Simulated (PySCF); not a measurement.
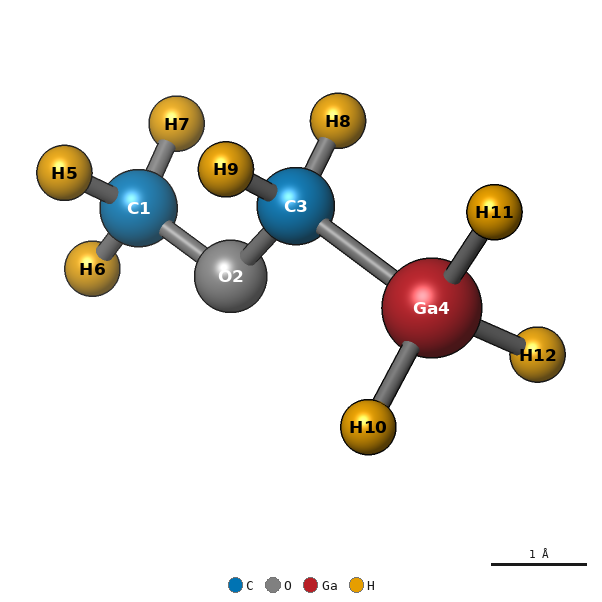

The view is orthographic, and the bar gives the scale. Charge −1, singlet. Computed geometry: PBE0-D3(BJ)/def2-SVP optimisation. No frequency run is at hand to confirm it as a minimum.

Give an XYZ file in the frame of the picture: x to the right, y up, z towards the viewer, origin at the mean of the atomic positions.

```xyz
12
C2H8GaO
C   -1.53   0.31  -1.37
O   -0.55  -0.41  -0.73
C    0.14   0.33   0.27
Ga   1.58  -0.75   1.23
H   -2.32   0.68  -0.67
H   -2.02  -0.33  -2.12
H   -1.13   1.21  -1.90
H    0.59   1.24  -0.20
H   -0.60   0.72   1.01
H    0.91  -2.01   1.99
H    2.25   0.27   2.32
H    2.70  -1.24   0.17
```

The PBE0-D3(BJ)/def2-SVP geometry optimisation behind this (12 atoms in its input) took 28 s on one thread (processor not recorded).
